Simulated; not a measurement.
# Mo/AlN/Mo, plane by plane

A film of AlN between Mo on both sides, with empty space beyond the electrodes. The atoms were relaxed with PBE.

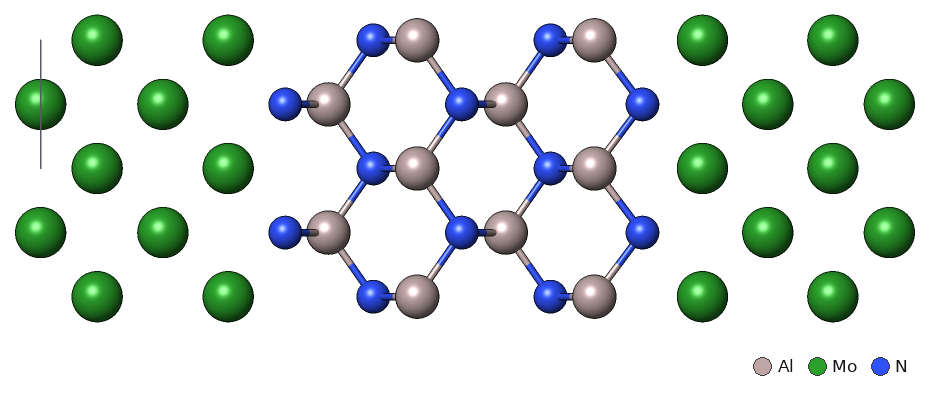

AlN has the zinc-blende structure here. Left to right the picture shows four planes of Mo, nine planes that each hold Al or N, and four planes of Mo. From its first to its last plane the AlN film measures 8.78 Å. Next to it the electrodes' nearest planes stand 1.40 Å away on the left and 1.47 Å on the right. To share one net in the plane, the materials are stretched (+) or compressed (−) along the interface: AlN by +1.2 %.

| plane | atoms | distance to the next (Å) |
| --- | --- | --- |
| 1 | 1 Mo | 1.39 |
| 2 | 1 Mo | 1.61 |
| 3 | 1 Mo | 1.61 |
| 4 | 1 Mo | 1.40 |
| 5 | 1 N | 1.06 |
| 6 | 1 Al | 1.10 |
| 7 | 1 N | 1.08 |
| 8 | 1 Al | 1.10 |
| 9 | 1 N | 1.08 |
| 10 | 1 Al | 1.10 |
| 11 | 1 N | 1.08 |
| 12 | 1 Al | 1.18 |
| 13 | 1 N | 1.47 |
| 14 | 1 Mo | 1.61 |
| 15 | 1 Mo | 1.60 |
| 16 | 1 Mo | 1.39 |
| 17 | 1 Mo |  |

Cost of the run (relaxation of atoms, PBE, Al4Mo8N5, 17 atoms, k-mesh 8×8×1, cutoff 420 eV): 2.2 min of wall time on 4 threads of Arm Neoverse V1, shared host.
